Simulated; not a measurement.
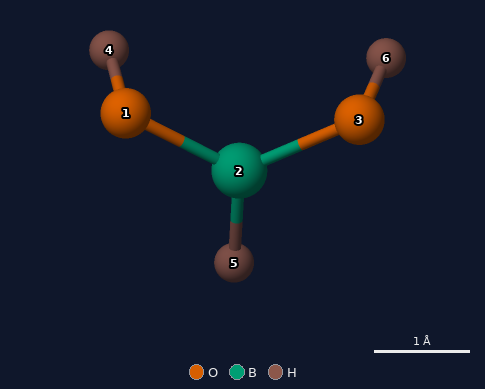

This is the input geometry for a relaxation of BH$_{3}$O$_{2}$ (coarse preliminary run). The picture is a ball-and-stick view, seen at a tilt.

The start comes from a force field.

The calculation used an electronic-structure code, RKS PBE-D4/def2-SVP.

Input
```yaml
crystal:
  periodic: [false, false, false]
  atoms:
    - {symbol: O, position_ang: [-1.002500, -0.740500, -0.536700]}
    - {symbol: B, position_ang: [0.283500, -0.162100, -0.317700]}
    - {symbol: O, position_ang: [0.838800, -0.203400, 1.006600]}
    - {symbol: H, position_ang: [-1.583300, 0.084300, -0.405400]}
    - {symbol: H, position_ang: [0.905200, 0.291900, -1.232600]}
    - {symbol: H, position_ang: [0.600400, 0.665700, 1.439600]}
basis:
  gaussian: {orbitals: def2-SVP}
hamiltonian: {xc: pbe, dispersion: d4}
relax: {f_tol: 0.03, max_steps: 200}
```

> What does the optimiser find from here?

The largest move after the best rigid fit is that of H4, 0.94 Å. By element the largest moves are H 0.94 Å, O 0.44 Å, B 0.38 Å. Some distances before and after: B2–O3 1.437 → 1.367 Å, O1–B2 1.427 → 1.367 Å, O1–H4 1.017 → 0.971 Å, B2–H5 1.196 → 1.227 Å. Bond angles that change, for instance: B2–O1–H4 99.6° → 111.4°, B2–O3–H6 106.4° → 111.4°, O1–B2–O3 118.6° → 116.4°. Among other motions, groups turn about O1–B2 by about 90°, B2–O3 by about 85°. The energy falls by 1.287 eV in 8 geometry steps. Largest force component: 2.3 eV/Å at the start, 0.017 eV/Å at the end. The run took of the order of 11 core-seconds on a shared host.

Final geometry:

```xyz
6

O    -1.2074   -0.4824   -0.2499
B     0.0512    0.0188   -0.0705
O     0.5350    0.0005    1.2075
H    -1.4797   -0.4321   -1.1807
H     0.7111    0.4614   -1.0052
H     1.4319    0.3696    1.2527
```

The end point in the same view:

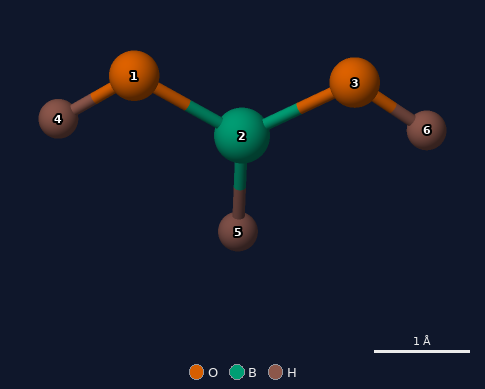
